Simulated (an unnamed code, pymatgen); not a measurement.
**Powder pattern of ZnCr2**

Space group I4/mcm (no. 140), a = 5.7852 Å, c = 4.6787 Å.

```
site  atom       x       y    z
  4a    Zn       0       0  1/4
  8h    Cr  0.1230  0.3770    0
```

The structure is made up (other elements in a known structure type) and was relaxed with DFT (PBE) in that symmetry; it need not be stable.

Give the powder pattern for Cu Kα1 X-rays, λ = 1.54056 Å, 2θ from 10° to 90° (lines of intensity 2 or more; no thermal factor).

```
2θ (°)   d (Å)      I  hkl
21.707  4.0908    4.7  110
30.887  2.8926   49.1  200
38.449  2.3394    3.1  002
39.779  2.2641   98.2  211
44.246  2.0454   16.6  220
44.582  2.0307  100.0  112
49.801  1.8295   67.6  310
50.108  1.8190   21.1  202
60.032  1.5398   12.7  222
60.996  1.5178   26.6  321
70.437  1.3357   14.9  213
73.089  1.2936    6.3  420
77.533  1.2302   33.1  402
81.665  1.1781   13.5  332
82.378  1.1697    7.0  004
85.517  1.1346   13.5  510
85.753  1.1321    9.4  422
87.066  1.1183    8.9  323
```

The strongest lines are 112 at 44.58°, 211 at 39.78° and 310 at 49.80°. These are simulated lines (pymatgen; kinematic powder X-ray diffraction, neutral independent atoms without anomalous dispersion, Lorentz-polarisation factor of an unpolarised beam without monochromator).

Intensity goes as |F|² × multiplicity × Lorentz-polarisation factor, with F = Σ f exp(−B s²) × Σ exp 2πi(hx + ky + lz) over the elements, s = sin θ/λ (f in electrons):

| hkl | s (Å⁻¹) | Zn: f·T × phase sum | Cr: f·T × phase sum | abs F | m | LP | I |
| --- | --- | --- | --- | --- | --- | --- | --- |
| 112 | 0.246 | 22.61 × (-4.00) | 16.65 × (-4.10) | 158.7 | 8 | 11.3 | 100.0 |
| 402 | 0.406 | 17.25 × (-4.00) | 12.16 × (-7.99) | 166.1 | 8 | 3.4 | 33.1 |
| 420 | 0.387 | 17.85 × (4.00) | 12.62 × (-0.20) | 68.9 | 8 | 3.8 | 6.3 |

For 112, |F| is 71 % of what all atoms in phase would give; for 420 it is 40 %.

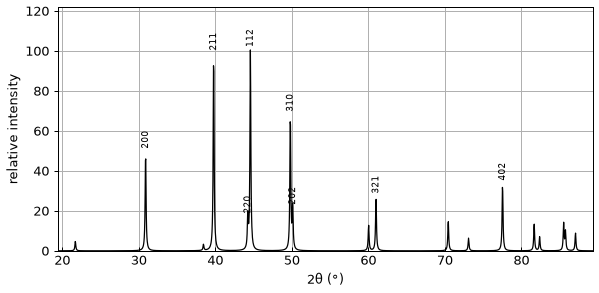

The lines, drawn with a common width; the strongest carry their indices.

Predict the lines for neutrons of λ = 2.41 Å, 5° to 80° (lines of intensity 1 or more), with no thermal factor.

```csv
2θ (°),d (Å),I,hkl
34.263,4.0908,7.4,110
49.237,2.8926,34.9,200
64.310,2.2641,68.8,211
72.190,2.0454,18.5,220
72.794,2.0307,100.0,112
```

The strongest lines are 112 at 72.79°, 211 at 64.31° and 200 at 49.24°. Calculated with pymatgen: kinematic powder neutron diffraction, constant wavelength, bound coherent scattering lengths of natural elements, Lorentz factor 1/(sin² θ cos θ), nuclear scattering alone.

Intensity goes as |F|² × multiplicity × Lorentz factor, with F = Σ b exp(−B s²) × Σ exp 2πi(hx + ky + lz) over the elements, s = sin θ/λ (b in fm):

| hkl | s (Å⁻¹) | Zn: b·T × phase sum | Cr: b·T × phase sum | abs F | m | L | I |
| --- | --- | --- | --- | --- | --- | --- | --- |
| 112 | 0.246 | 5.68 × (-4.00) | 3.63 × (-4.10) | 37.6 | 8 | 3.5 | 100.0 |
| 211 | 0.221 | 5.68 × (0.00) | 3.63 × (-5.58) | 20.3 | 16 | 4.2 | 68.8 |
| 110 | 0.122 | 5.68 × (4.00) | 3.63 × (-4.10) | 7.8 | 4 | 12.1 | 7.4 |

For 112, |F| is 73 % of what all atoms in phase would give; for 110 it is 15 %.

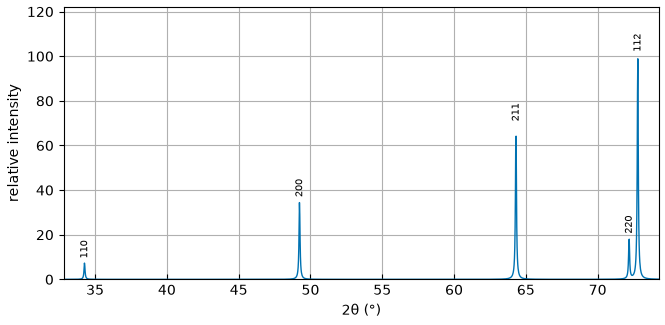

The lines, drawn with a common width; the strongest carry their indices.

Scattering powers: Zn Z = 30, b = 5.68 fm and Cr Z = 24, b = 3.635 fm.

Measured cost of the runs behind these results (ZnCr2), all on 4 threads of Intel Xeon Platinum 8375C at 2.90GHz (Ice Lake), shared host:

| program | run | level | atoms | k-mesh | cutoff | wall time |
| --- | --- | --- | --- | --- | --- | --- |
| pymatgen | X-ray powder pattern | – | – | – | – | 1.5 s |
| pymatgen | neutron powder pattern | – | – | – | – | 1.4 s |
| unnamed code | cell relaxation | PBE, spin-polarised | 6 | 7×7×7 | 420 eV | 50 s |

[Logs are printed without paths, hosts, clocks, repeated set-up lines and the standing remarks that a program may print on its own settings, such as how far it seeks lower states.]

[A formula made up here can match a known compound.]
